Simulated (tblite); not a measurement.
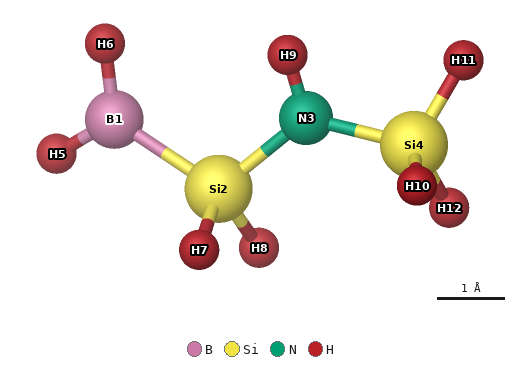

**Figure 1.** The structure as given in the input (ball-and-stick view, seen at a tilt; atoms are numbered from 1 in the order of the input).

BSi$_{2}$NH$_{8}$: dissociation calculation

- system: BSi$_{2}$NH$_{8}$
- method: IPEA1-xTB, R-SCC (tblite 0.8.0)

The geometry comes from this level: GFN2-xTB.

Input file (job.py)
```python
"""IPEA1-xTB bond snapping energies"""
import json
import numpy as np
from tblite.interface import Calculator

symbols = ["B", "Si", "N", "Si", "H", "H", "H", "H", "H", "H", "H", "H"]
numbers = np.array([5, 14, 7, 14, 1, 1, 1, 1, 1, 1, 1, 1])
positions = np.array([
    [-1.751570, 1.863910, 0.210310],
    [-0.999700, 0.148360, -0.344750],
    [0.620680, -0.039150, 0.271530],
    [1.752860, -1.316280, -0.007970],
    [-2.702050, 2.289600, -0.321220],
    [-1.308320, 2.507030, 1.081830],
    [-1.811020, -1.009240, 0.109660],
    [-0.853110, -0.069150, -1.796550],
    [0.852260, 0.560710, 1.046680],
    [1.366100, -2.550340, 0.687450],
    [3.034020, -0.831380, 0.511260],
    [1.799870, -1.554080, -1.448230],
]) / 0.529177210903

def run(atoms, charge, uhf):
    xtb = Calculator("IPEA1-xTB", numbers[atoms], positions[atoms], charge=charge, uhf=uhf)
    xtb.set("verbosity", 0)
    return xtb.singlepoint()

result = run(list(range(len(numbers))), 0, 0)
a, b = [0, 1, 2, 3, 4, 6, 7, 8, 9, 10, 11], [5]  # atoms on either side of the bond
channels = [[0, 1, 0, 1], [1, 0, -1, 0]]  # charge and unpaired electrons of a, then of b
print(f"whole molecule: E = {result.get('energy'):.8f} Eh")
print("fragment a:", " ".join(symbols[i] for i in a), "  fragment b:", " ".join(symbols[i] for i in b))
de = []
for qa, na, qb, nb in channels:
    ea, eb = run(a, qa, na).get("energy"), run(b, qb, nb).get("energy")
    de.append(float(ea + eb - result.get("energy")))
    print(f"a({qa:+d}, {na}) + b({qb:+d}, {nb}): E(a) = {ea:.6f}, E(b) = {eb:.6f} Eh, snapping energy {de[-1] * 627.5095:.3f} kcal/mol")
out = {k: np.asarray(result.get(k)).tolist() for k in ("energy", "gradient", "charges", "dipole", "orbital-energies", "orbital-occupations")}
out.update(symbols=symbols, positions=(positions * 0.529177210903).tolist(), snap=de)
json.dump(out, open("results.json", "w"))
```

Run on 1 thread of Intel Xeon @ 2.50GHz (Skylake/Cascade Lake), 189 GiB of memory available, shared host.

Run as:
```bash
python job.py
```

Output
```
whole molecule: E = -13.76266208 Eh
fragment a: B Si N Si H H H H H H H   fragment b: H
a(+0, 1) + b(+0, 1): E(a) = -13.064028, E(b) = -0.386674 Eh, snapping energy 195.758 kcal/mol
a(+1, 0) + b(-1, 0): E(a) = -12.596340, E(b) = -0.620929 Eh, snapping energy 342.239 kcal/mol
```

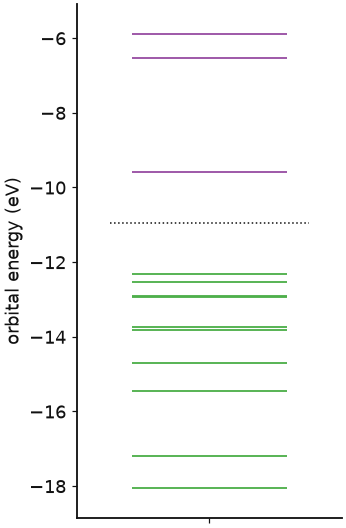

**Figure 2.** Orbital energies near the frontier; the dotted line parts filled from empty levels, and levels within 0.02 eV of each other stand side by side. Highest filled −12.32 eV, lowest empty −9.58 eV, 2.74 eV apart.

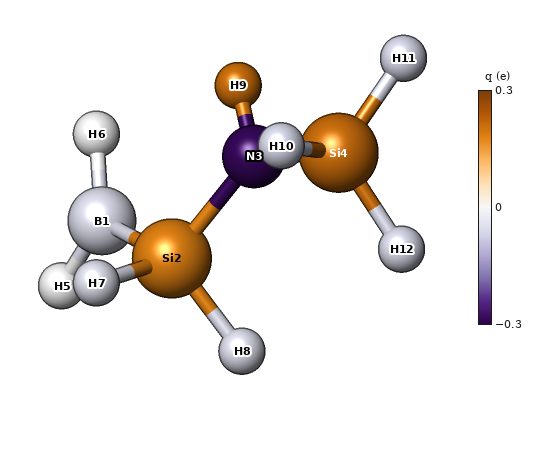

**Figure 3.** Mulliken charges, as the colour of each atom (ball-and-stick view, seen at a tilt; atoms are numbered from 1 in the order of the input). By element: B −0.05, Si +0.18 to +0.21, N −0.29 and H −0.06 to +0.21 e.

Summary

| quantity | value |
| --- | --- |
| outcome | converged |
| total energy | −13.762662 hartree |
| basis functions | 44 |
| largest force | 1.897 eV/Å |
| HOMO | −12.32 eV |
| LUMO | −9.58 eV |
| dipole moment | 1.84 D |
| peak memory | 0.068 GiB |

The tblite run behind this (12 atoms in its input) took 0.45 s on one thread of Intel Xeon at 2.5 GHz (Skylake/Cascade Lake). The machine was shared, so the time is rough.
